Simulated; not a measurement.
# TiH2: one candidate of a structure search, part 4 of 4

The task: take a trial cell of TiH2 to zero force and stress.

DFT PBE, scalar-relativistic, plane waves, PAW.

## Step 6: Relaxing again on a mesh for the new cell

File input.yaml:

```yaml
crystal:
  lattice:
    - [2.8160843875, 0.0, 0.0]
    - [0.0, 6.4297216553, 0.0]
    - [0.0, 0.0, 23.8]
  atoms:
    - { symbol: Ti, position: [0.0, 0.0, 0.2941176471], spin: 1.13 }
    - { symbol: H, position: [0.5, 0.8025386506, 0.2941176471] }
    - { symbol: H, position: [0.5, 0.1974613494, 0.2941176471] }
  periodic: [true, true, false]
basis:
  ecutwfc: 420
kpoints:
  mp_grid: { grid: [16, 8, 1] }
hamiltonian:
  xc: pbe
scf:
  occupations: { method: gaussian, width: 0.1 }
output:
  forces: true
  stress: true
  eigenvalues: true
  populations: true
  write_density: true
  write_potential: true
  elf: true
  volumetric_format: npy
magnetization:
  spin_polarized: true
relax:
  adjacent_minimum: "off"
  f_tol: 0.01
  max_steps: 80
  cell: { stress_2d_tol: 0.02 }
```

Command:

```sh
dft run input.yaml --threads 1 --pin off --max-ram 2048MiB --backend cpu --events-out ev --progress --plain --runs-dir out
```

The program printed:

```text
Warning: RAYON_NUM_THREADS=1 ignored (pool sized by the plan → 1); use --threads N
Engine: dft, aarch64-unknown-linux-gnu
Pseudopotentials: kind: paw
Pseudopotential: Ti, paw, valence charge 12, recommended cutoff 420 eV (normal), Ti.paw
Pseudopotential: H, paw, valence charge 1, recommended cutoff 420 eV (normal), H.paw
Functional definition: PBE
  parameter kappa = 0.804
  parameter beta = 0.06672455060314922
  exchange = pbe_x(kappa = kappa, mu = beta*pi^2/3)
  correlation = pbe_c(beta = beta)
Crystal: 3 atoms, lattice volume = 430.938 Å³
Basis set: ecut = 420 eV, 8431 PW (Γ), exchange–correlation on 40×90×320 points (8 copies of the dense FFT grid, shifted against one another)
Bands: 12, of which v1, the nominal top of the filled ones, is band 7 counted from 1 (6 counted from 0)
Symmetry: 8 space group operations
Space group: Pmmm (ITA 47), of the structure as read, at distance tolerance 7.6e-5 Å
Magnetic group: BNS 47.249 (UNI 347), of the structure as read, at distance tolerance 7.6e-5 Å
k-points: 45 of 128
Non-local potential: Ti, projectors of the file, l = 0: 3, l = 1: 2, l = 2: 3, l = 3: 1
Non-local potential: H, projectors of the file, l = 0: 2, l = 1: 1
PAW form: soft (Blöchl's): semilocal exchange-correlation on the pseudo side does not see the compensation charge
PAW one-centre angular grid: Ti, 590 points (default); XC on 64 Gauss nodes
PAW one-centre angular grid: H, 110 points (default); XC on 64 Gauss nodes
Initial density: superposition of atomic densities (neutral atoms: chi_scale 0, normalization atom)
Starting moments: Σ|m| = 1.13 μB on 1 of 3 sites
Initial wavefunctions: pseudopotential atomic-orbital guess
Functional: x = pbe(κ = 0.804, μ = 0.2195149727645171), c = pbe(β = 0.06672455060314922)
SCF iter   1: F=—  HF=-2530.898004 eV  |F-HF|=—  |Δ(HF+E_count)|=         —  Δρ=1.38e-2 (↑1.38e-2 ↓1.37e-2)  dr2=4.32e0  dr2_m=3.27e-2  M=1.068 μB ∫|m|=1.093 μB  β_m=0.30  ethr=3.10e-3  ⟨swp⟩=9.0  Hψ=8489  notcnv=0
Mixer restart at iter 1: flushing history
preconditioner: auto → LDOS  [metal: Δε(μ)=0.016 eV  Ē_g=5.874 eV  σ=0.100 eV  W_gap=0.09  n_scr=28 (ndim 8)  ℏωp=4.4 eV  f_vac=0.777  D(μ)=4.03/eV (n_scr^D=22)]
spin=Collinear: LDOS preconditioning applied to the charge; magnetization (m = ρ↑ − ρ↓) channel mixes plain (no charge-response kernel on spin).
SCF iter   2: F=—  HF=-2530.116114 eV  |F-HF|=—  |Δ(HF+E_count)|=   7.82e-1  Δρ=9.10e-3 (↑8.79e-3 ↓9.10e-3)  dr2=2.07e0  dr2_m=1.17e-2  M=1.156 μB ∫|m|=1.182 μB  β_m=0.60  ethr=3.10e-3  ⟨swp⟩=2.0  Hψ=2473  notcnv=0  defer=48
SCF iter   3: F=—  HF=-2529.355247 eV  |F-HF|=—  |Δ(HF+E_count)|=   7.61e-1  Δρ=3.33e-3 (↑3.33e-3 ↓3.11e-3)  dr2=5.30e-2  dr2_m=1.38e-2  M=1.438 μB ∫|m|=1.466 μB  β_m=0.80  ethr=3.10e-3  ⟨swp⟩=3.8  Hψ=2208  notcnv=0  defer=48
SCF iter   4: F=—  HF=-2529.664966 eV  |F-HF|=—  |Δ(HF+E_count)|=         —  Δρ=7.48e-3 (↑7.48e-3 ↓5.47e-3)  dr2=3.84e-2  dr2_m=1.39e-1  M=2.000 μB ∫|m|=2.040 μB  β_m=1.00  ethr=3.78e-4  ⟨swp⟩=2.8  Hψ=2584  notcnv=0  defer=38  κ⁻¹=7.6e-4(r=2)
SCF iter   5: F=—  HF=-2529.607580 eV  |F-HF|=—  |Δ(HF+E_count)|=   5.74e-2  Δρ=8.22e-4 (↑8.22e-4 ↓3.54e-4)  dr2=1.93e-3  dr2_m=9.87e-4  M=2.000 μB ∫|m|=2.062 μB  β_m=0.80  ethr=3.57e-4  ⟨swp⟩=2.0  Hψ=2022  notcnv=0  defer=38
SCF iter   6: F=—  HF=-2529.610669 eV  |F-HF|=—  |Δ(HF+E_count)|=   3.09e-3  Δρ=4.48e-4 (↑4.48e-4 ↓2.14e-4)  dr2=5.04e-4  dr2_m=2.82e-4  M=2.000 μB ∫|m|=2.067 μB  β_m=0.90  ethr=1.38e-5  ⟨swp⟩=2.3  Hψ=1917  notcnv=0  defer=38
SCF iter   7: F=—  HF=-2529.611755 eV  |F-HF|=—  |Δ(HF+E_count)|=   1.09e-3  Δρ=8.25e-5 (↑8.25e-5 ↓6.09e-5)  dr2=3.38e-5  dr2_m=1.24e-5  M=2.000 μB ∫|m|=2.070 μB  β_m=0.92  ethr=3.60e-6  ⟨swp⟩=2.0  Hψ=1720  notcnv=0  defer=38
SCF iter   8: F=—  HF=-2529.611810 eV  |F-HF|=—  |Δ(HF+E_count)|=   5.48e-5  Δρ=3.34e-5 (↑3.34e-5 ↓1.33e-5)  dr2=4.70e-6  dr2_m=1.16e-6  M=2.000 μB ∫|m|=2.070 μB  β_m=0.94  ethr=2.42e-7  ⟨swp⟩=2.6  Hψ=1875  notcnv=0  defer=38
SCF iter   9: F=—  HF=-2529.611812 eV  |F-HF|=—  |Δ(HF+E_count)|=   2.44e-6  Δρ=1.37e-5 (↑1.37e-5 ↓3.88e-6)  dr2=2.56e-7  dr2_m=2.37e-7  M=2.000 μB ∫|m|=2.070 μB  β_m=0.93  ethr=3.36e-8  ⟨swp⟩=2.5  Hψ=1797  notcnv=0  defer=38
SCF iter  10: F=—  HF=-2529.611813 eV  |F-HF|=—  |Δ(HF+E_count)|=   6.76e-7  Δρ=3.13e-6 (↑3.13e-6 ↓8.39e-7)  dr2=1.32e-8  dr2_m=1.23e-8  M=2.000 μB ∫|m|=2.070 μB  β_m=0.97  ethr=1.83e-9  ⟨swp⟩=2.1  Hψ=1738  notcnv=0  defer=38
SCF iter  11: F=-2529.611813 eV  HF=-2529.611813 eV  |F-HF|=3.34e-9  |Δ(HF+E_count)|=   3.45e-8  Δρ=8.72e-7 (↑8.72e-7 ↓2.82e-7)  dr2=3.52e-9  dr2_m=6.67e-10  M=2.000 μB ∫|m|=2.070 μB  ethr=9.46e-11  ⟨swp⟩=12.3  Hψ=9533  notcnv=0
SCF 1 converged in 11 iterations: F = -2529.611813 eV  dr2 = 3.52e-9
relax step   1: F+E_penalty+E_count = -2529.61181294 eV  Δ(F+E_penalty+E_count) = +0.000e0 eV  max|allowed force component| = 5.699e-3 eV/Å  Δτ_max = 0.0000 Å  P = -0.015 N/m  Ω = 430.938 Å³  fix = [c, alpha, beta]  reactions: c +0.000 N/m  (11 SCF iters, dr2 threshold 1.00e-7 eV, accepted)
Crystal: 3 atoms, lattice volume = 430.916 Å³
Initial density: handed on by an earlier stage of this run
Starting moments: Σ|m| = 1.13 μB on 1 of 3 sites; this step starts from the density that it was given
Initial wavefunctions: those handed on with the density
iter 1 solved again at ethr=7.44e-8 eV; its pass at ethr=3.10e-3 eV (dr2=1.04e-5 eV) is discarded
SCF iter   1: F=—  HF=-2529.611845 eV  |F-HF|=—  |Δ(HF+E_count)|=         —  Δρ=2.96e-5 (↑2.96e-5 ↓2.94e-5)  dr2=1.20e-5  dr2_m=4.00e-7  M=2.000 μB ∫|m|=2.070 μB  β_m=0.65  ethr=7.44e-8  ⟨swp⟩=2.5  Hψ=7455  notcnv=0
preconditioner: auto → LDOS  [metal: Δε(μ)=0.053 eV  Ē_g=4.831 eV  σ=0.100 eV  W_gap=0.28  n_scr=18 (ndim 8)  ℏωp=4.4 eV  f_vac=0.815  D(μ)=2.57/eV (n_scr^D=12)]
spin=Collinear: LDOS preconditioning applied to the charge; magnetization (m = ρ↑ − ρ↓) channel mixes plain (no charge-response kernel on spin).
SCF iter   2: F=—  HF=-2529.611825 eV  |F-HF|=—  |Δ(HF+E_count)|=   1.95e-5  Δρ=1.10e-5 (↑1.10e-5 ↓8.50e-6)  dr2=9.25e-7  dr2_m=7.72e-8  M=2.000 μB ∫|m|=2.070 μB  β_m=0.55  ethr=7.44e-8  ⟨swp⟩=2.1  Hψ=1350  notcnv=0
SCF iter   3: F=—  HF=-2529.611825 eV  |F-HF|=—  |Δ(HF+E_count)|=   1.10e-8  Δρ=3.13e-6 (↑3.13e-6 ↓3.01e-6)  dr2=7.19e-8  dr2_m=4.46e-9  M=2.000 μB ∫|m|=2.070 μB  β_m=0.64  ethr=6.61e-9  ⟨swp⟩=2.7  Hψ=1607  notcnv=0
SCF iter   4: F=—  HF=-2529.611826 eV  |F-HF|=—  |Δ(HF+E_count)|=   2.94e-7  Δρ=9.26e-7 (↑9.20e-7 ↓9.26e-7)  dr2=4.37e-9  dr2_m=8.55e-10  M=2.000 μB ∫|m|=2.070 μB  β_m=0.79  ethr=5.13e-10  ⟨swp⟩=2.7  Hψ=1641  notcnv=0
SCF iter   5: F=—  HF=-2529.611826 eV  |F-HF|=—  |Δ(HF+E_count)|=   7.15e-8  Δρ=3.00e-7 (↑3.00e-7 ↓1.58e-7)  dr2=5.83e-10  dr2_m=7.64e-11  M=2.000 μB ∫|m|=2.070 μB  β_m=0.78  ethr=3.12e-11  ⟨swp⟩=2.9  Hψ=1824  notcnv=0
SCF iter   6: F=-2529.611826 eV  HF=-2529.611826 eV  |F-HF|=1.34e-9  |Δ(HF+E_count)|=   2.26e-9  Δρ=8.72e-8 (↑8.72e-8 ↓5.37e-8)  dr2=4.73e-11  dr2_m=9.76e-12  M=2.000 μB ∫|m|=2.070 μB  ethr=4.17e-12  ⟨swp⟩=5.7  Hψ=5848  notcnv=0
SCF 2 converged in 6 iterations: F = -2529.611826 eV  dr2 = 4.73e-11
relax step   2: F+E_penalty+E_count = -2529.61182575 eV  Δ(F+E_penalty+E_count) = -1.281e-5 eV  max|allowed force component| = 3.033e-3 eV/Å  Δτ_max = 0.0015 Å  P = +0.007 N/m  Ω = 430.916 Å³  energy of the carried Pulay correction = +1.212e-6 eV  fix = [c, alpha, beta]  reactions: c +0.000 N/m  (6 SCF iters, dr2 threshold 2.21e-9 eV, accepted)
Initial wavefunctions: pseudopotential atomic-orbital guess (no wavefunctions were taken with the density)
iter 1 solved again at ethr=2.09e-7 eV; its pass at ethr=3.10e-3 eV (dr2=2.92e-5 eV) is discarded
SCF iter   1: F=—  HF=-2529.611776 eV  |F-HF|=—  |Δ(HF+E_count)|=         —  Δρ=3.15e-6 (↑2.34e-6 ↓3.15e-6)  dr2=3.62e-9  dr2_m=1.60e-9  M=2.000 μB ∫|m|=2.070 μB  β_m=0.65  ethr=2.09e-7  ⟨swp⟩=4.1  Hψ=11150  notcnv=0
eigensolver tolerance schedule: the retry pair's looser diagonalisation over-reported the residual by 8054.26 of it (diagonalisation noise at 1.18 of the residual, at the tolerance the schedule requests for it); recorded, not acted on — ethr = c·dr2/N_el stays at c = 1.0e-1
preconditioner: auto → LDOS  [metal: Δε(μ)=0.052 eV  Ē_g=4.829 eV  σ=0.100 eV  W_gap=0.28  n_scr=18 (ndim 8)  ℏωp=4.4 eV  f_vac=0.815  D(μ)=2.58/eV (n_scr^D=12)]
spin=Collinear: LDOS preconditioning applied to the charge; magnetization (m = ρ↑ − ρ↓) channel mixes plain (no charge-response kernel on spin).
SCF iter   2: F=—  HF=-2529.611813 eV  |F-HF|=—  |Δ(HF+E_count)|=   3.66e-5  Δρ=1.11e-6 (↑8.54e-7 ↓1.11e-6)  dr2=6.78e-10  dr2_m=2.65e-10  M=2.000 μB ∫|m|=2.070 μB  β_m=0.53  ethr=2.59e-11  ⟨swp⟩=4.1  Hψ=2420  notcnv=0
SCF iter   3: F=—  HF=-2529.611822 eV  |F-HF|=—  |Δ(HF+E_count)|=   9.23e-6  Δρ=5.51e-7 (↑4.26e-7 ↓5.51e-7)  dr2=1.77e-10  dr2_m=7.17e-11  M=2.000 μB ∫|m|=2.070 μB  β_m=0.76  ethr=4.84e-12  ⟨swp⟩=3.0  Hψ=1592  notcnv=0
SCF iter   4: F=—  HF=-2529.611823 eV  |F-HF|=—  |Δ(HF+E_count)|=   1.38e-6  Δρ=5.94e-8 (↑5.94e-8 ↓4.13e-8)  dr2=3.62e-11  dr2_m=4.81e-12  M=2.000 μB ∫|m|=2.070 μB  β_m=0.88  ethr=1.26e-12  ⟨swp⟩=3.5  Hψ=2028  notcnv=0
SCF iter   5: F=—  HF=-2529.611823 eV  |F-HF|=—  |Δ(HF+E_count)|=   2.95e-8  Δρ=2.91e-8 (↑2.91e-8 ↓1.05e-8)  dr2=3.07e-12  dr2_m=9.96e-13  M=2.000 μB ∫|m|=2.070 μB  β_m=0.94  ethr=1.00e-12  ⟨swp⟩=2.0  Hψ=1316  notcnv=0
SCF iter   6: F=-2529.611823 eV  HF=-2529.611823 eV  |F-HF|=2.27e-12  |Δ(HF+E_count)|=   6.04e-9  Δρ=1.49e-8 (↑1.49e-8 ↓5.13e-9)  dr2=8.59e-13  dr2_m=2.34e-13  M=2.000 μB ∫|m|=2.070 μB  ethr=1.00e-12  ⟨swp⟩=6.7  Hψ=5344  notcnv=0
SCF 3 converged in 6 iterations: F = -2529.611823 eV  dr2 = 8.59e-13
relax step   3: F+E_penalty+E_count = -2529.61182335 eV  Δ(F+E_penalty+E_count) = +2.395e-6 eV  max|allowed force component| = 3.036e-3 eV/Å  Δτ_max = 0.0000 Å  P = +0.007 N/m  Ω = 430.916 Å³  fix = [c, alpha, beta]  reactions: c +0.000 N/m  stress off target by 1.84e-2 N/m on what of the cell is left free  SCF on the basis re-selected at this cell (its energy is not comparable with the rows above)  (6 SCF iters)
basis re-selected at this cell: Δ(F+E_penalty+E_count) = +2.395e-6 eV, ΔP = +0.000 N/m vs the last step (what re-selecting the basis moved, of the pressure what is left beyond the Pulay correction that the steps carried, after the strain that the cell walked since its last selection, with what the two solves' SCF thresholds leave and, on support functions, any second-order correction that the steps lacked; it is no measure of the basis error at this ecutwfc). This SCF's stress stands 1.84e-2 N/m from its target on what of the cell is left free (relax.cell.stress_2d_tol is 2.00e-2 N/m) and its largest allowed force component is 3.04e-3 eV/Å (relax.f_tol is 1.00e-2 eV/Å): within both
WARN: The output density's exchange-correlation potential varies sharply where the density is thin. Do not read a vacuum level from v_tot or v_xc, or from such a field of the output density. On a cell that repeats whose density bears no net charge and no dipole along the vacuum's axis use v_es (v_loc + v_h of the components); under efield.dipole_correction with no amplitude use v_es + v_field, which holds any external_charges[].barrier, or the levels of the report's work_function block, which leave it out; under a non-zero efield.amplitude the vacuum is tilted and has no level; on a cell that repeats and bears such a dipole with no correction it is tilted too, and efield.dipole_correction with no amplitude gives each side of its ramp a level where efield: is served; in a cell that repeats whose density bears a net charge (total_charge, or a fill off its count) it is curved and has none; of a slab under crystal.periodic whose density bears no net charge use v_es, which has a level on each side, short of where the two are joined; of another it falls or rises all the way out and has none; of a slab beside external_charges read slab_vacuum_level instead, which it has where they leave it neutral. The grid or the basis barely resolves most such structure, and the values can differ between equally converged runs; as a rule a tighter scf.convergence.dr2_threshold does not remove it. Where the density itself ripples (under the LDA too) a higher basis.ecutwfc lessens it. The files hold the spikes' plane waves up to the density's cutoff. Files: v_tot_of_output_density and the like, and their columns of v_z.tsv (output.write_potential); v_xc_of_output_density and the like, and their columns of v_comp_z.tsv (output.write_potential_components). Measured: with its Gaussian average of σ = 0.25 Å subtracted twice, the exchange-correlation potential is over 0.1 eV at 934 of the grid points where the equally averaged density (valence and model cores) is under 1e-3 e/Å³, and 0.426 eV at the most among them, at an averaged density of 9.5e-4 e/Å³. The input density's (outcome.potential() and, of a run that writes arrays, v_tot and v_xc) is over 0.1 eV, so measured, at 928 points of its own thin density, 0.425 eV at the most. See output.write_potential in the manual, Limitations
SCF converged after 6 iterations
Magnetization: 2.0000 μB (8.0000 up, 6.0000 down)
Absolute magnetization: 2.0699 μB (∫|ρ↑−ρ↓|, with the PAW one-centre terms)
Spin contamination: 0.0048 ħ² per cell (⟨S²⟩ above its minimum at these occupations)
Per-site moments (μB) at R_I (Å): [(1.0274555138767656, 0.7816025571565065), (-0.00475560524824349, 0.7816025571565065), (-0.004755605248243465, 0.7816025571565065)]
Free energy (F): -2529.611823 eV
Harris-Foulkes:  -2529.611823 eV  (|F-HF|=2.27e-12)
Internal energy: -2529.598943 eV  (E = F + TS)
E sigma→0 (E₀):  -2529.605383 eV
Entropy (-TS):   -0.012880 eV (-4.293 meV/atom)
Fermi energy:    -3.624316 eV
--- Per-component energies (eV) ---
  E_band       = -381.839648
  E_kinetic    = 297.554272
  E_local      = -6995.016514  (includes V_loc(G=0)·N_el)
  E_nonlocal   = 13.607447
  E_hartree    = 3308.980424
  E_xc         = -113.443086
  E_vxc        = -142.303956  (∫ρ·V_xc dr)
  E_paw        = -1049.805817  (= ΣΔE_a)
  E_vpaw       = -173.639414  (= ΣTr[D̂ρ^β])
  E_aug_tail   = -0.002287  (compensation charges beyond the density's cutoff)
  E_ewald      = 2008.526618
  E_smearing   = -0.012880  (= −TS)
  E_closure    = -0.000000  (closes the sum)
  Σ components = -2529.611823   (vs F -2529.611823, Δ=0.00e0)
--- Forces (eV/Å), atoms counted from 1 ---
  atom   1  Ti     0.00000000     0.00000000     0.00000000
  atom   2  H      0.00000000    -0.00303553     0.00000000
  atom   3  H      0.00000000     0.00303553     0.00000000
  max |Σ_I F_I| component: 3.94e-31 eV/Å
--- 2D stress c σ (N/m, compression-positive) ---
       -0.004332       0.000000       0.000000
        0.000000       0.018362       0.000000
        0.000000       0.000000       0.000000
  P = ½ c Tr σ = 0.0070 N/m
--- Band table (eV; the first three rows and the last of 90) ---
  k-point 0 ↑: bands = ["-61.4262", "-37.8676", "-37.6864", "-37.3208", "-9.5386", "-6.4567", "-4.6981", "-4.3183", "-3.4288", "-2.6916", "-2.3540", "-2.1378"]
  k-point 1 ↑: bands = ["-61.4262", "-37.8676", "-37.6864", "-37.3208", "-9.5296", "-6.4946", "-4.6809", "-4.3126", "-3.4363", "-2.6655", "-2.3540", "-2.1379"]
  k-point 2 ↑: bands = ["-61.4262", "-37.8676", "-37.6864", "-37.3208", "-9.5072", "-6.5828", "-4.6441", "-4.2982", "-3.4531", "-2.6015", "-2.3540", "-2.1381"]
  k-point 44 ↓: bands = ["-59.9664", "-36.4381", "-36.3575", "-36.2331", "-7.6677", "-6.0969", "-3.1395", "-1.9772", "-1.6173", "-1.3536", "1.7438", "2.1254"]
--- Relaxed structure (2 steps of the walk, 2 accepted, 1 SCFs on fresh bases) ---
  F+E_penalty+E_count = -2529.61182335 eV   max|allowed force component| = 3.036e-3 eV/Å   (the final SCF, on the basis selected at the relaxed cell)
  cell:  # Å, volume = 430.9159 Å³
    - [2.815307273909654, 0.0, 0.0]
    - [0.0, 6.431165960393558, 0.0]
    - [0.0, 0.0, 23.8]
  atoms:
    - { symbol: Ti, position: [0.0, 1.1241566697181464e-20, 0.29411764710000005] }
    - { symbol: H, position: [0.5, 0.8027780035700168, 0.29411764710000005] }
    - { symbol: H, position: [0.5, 0.19722199642998323, 0.29411764710000005] }
--- Löwdin populations: 3 sites ---
  site symbol       q [e]    m [muB]
     0     Ti     11.1760     2.0203
     1      H      1.3678    -0.0310
     2      H      1.3678    -0.0310
  spilling = 0.006313 (of n_electrons = 14.000000)
```

Run time: 92 s. Hardware: 1 thread of Arm Neoverse V2, shared host; peak memory 0.85 GiB.

Relaxation path:

| step | energy from step 1 (eV/cell) | largest force component (eV/Å) | area (Å²) |
| --- | --- | --- | --- |
| 1 | 0.0000 | 0.0057 | 18.107 |
| 2 | 0.0000 | 0.0030 | 18.106 |
| 3 | 0.0000 | 0.0030 | 18.106 |

Step 1 is the start. The plane-wave basis is chosen anew at step 3, where the geometry repeats and the energy can jump.

|  | before | after |
| --- | --- | --- |
| a (Å) | 2.816 | 2.815 |
| b (Å) | 6.430 | 6.431 |
| γ (°) | 90.0 | 90.0 |
| area (Å²/atom) | 6.04 | 6.04 |
| thickness between outermost nuclei (Å) | 0.00 | 0.00 |
| shortest distance (Å) | 1.896 | 1.895 |
| layer group | pmmm (No. 37) | pmmm (No. 37) |

Site by site:

| atom | moment in the atom's sphere (μB) | Löwdin electrons |
| --- | --- | --- |
| Ti1 | 1.03 | 11.18 |
| H2 | 0.00 | 1.37 |
| H3 | 0.00 | 1.37 |

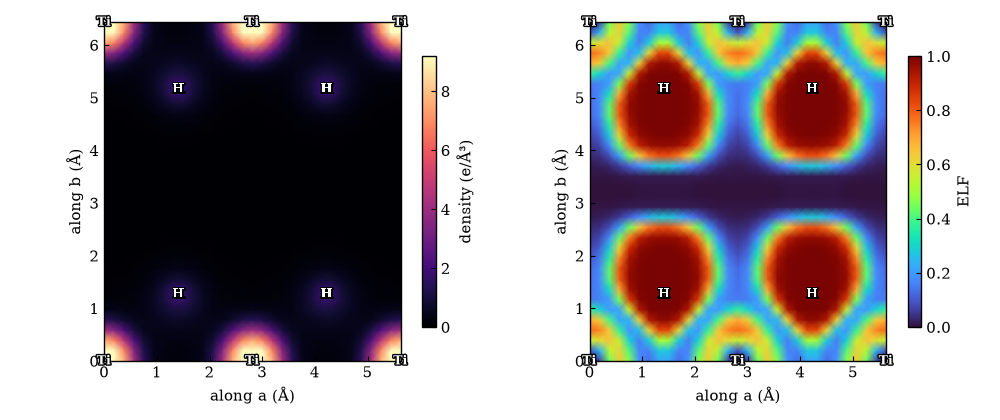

Density (left) and ELF (right) in a lattice plane of the grid's cell (edges 2.82 and 6.43 Å, at 0.294 of the third edge), which holds Ti and H. Only atoms in the plane are labelled; the density scale stops at 9.19 e/Å³. Both are smooth fields of the valence electrons: close to the nuclei they are not physical.

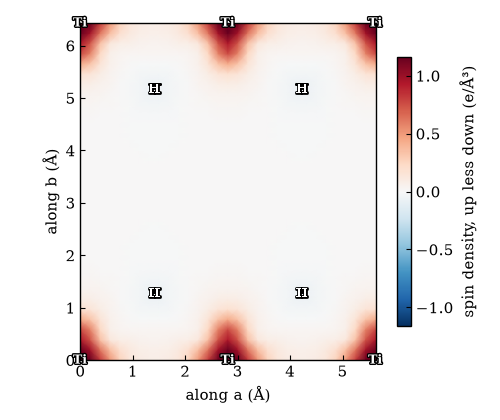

Spin density in a lattice plane of the grid's cell (edges 2.82 and 6.43 Å, at 0.294 of the third edge), which holds Ti and H.

The highest ELF values outside the cores: 1.00 at H.

## Step 7: Outcome

The summary covers parts 1 to 4. Changes of volume or cell count from the first structure of part 1.

| quantity | value |
| --- | --- |
| symmetry at the end (tolerance 0.05 Å) | layer group pmmm (No. 37) |
| relaxed cell | a = 2.815 Å, b = 6.431 Å, γ = 90.0° |
| area | 6.04 Å²/atom |
| thickness between outermost nuclei | 0.00 Å |
| energy over the elements (uncorrected; H, N, O, F and Cl as molecules) | +0.60 eV/atom |
| gap on the mesh | none (metal) |
| total moment | 2.00 μB/cell |

What this shows: The layer group pmmm (No. 37) is kept, and the area per atom grows by 30.4 % from the first guess. The formation energy is positive, so the separate elements lie lower. No finished test with a distortion of lower symmetry is shown, so the end may be a saddle point. Other magnetic orders were not searched.
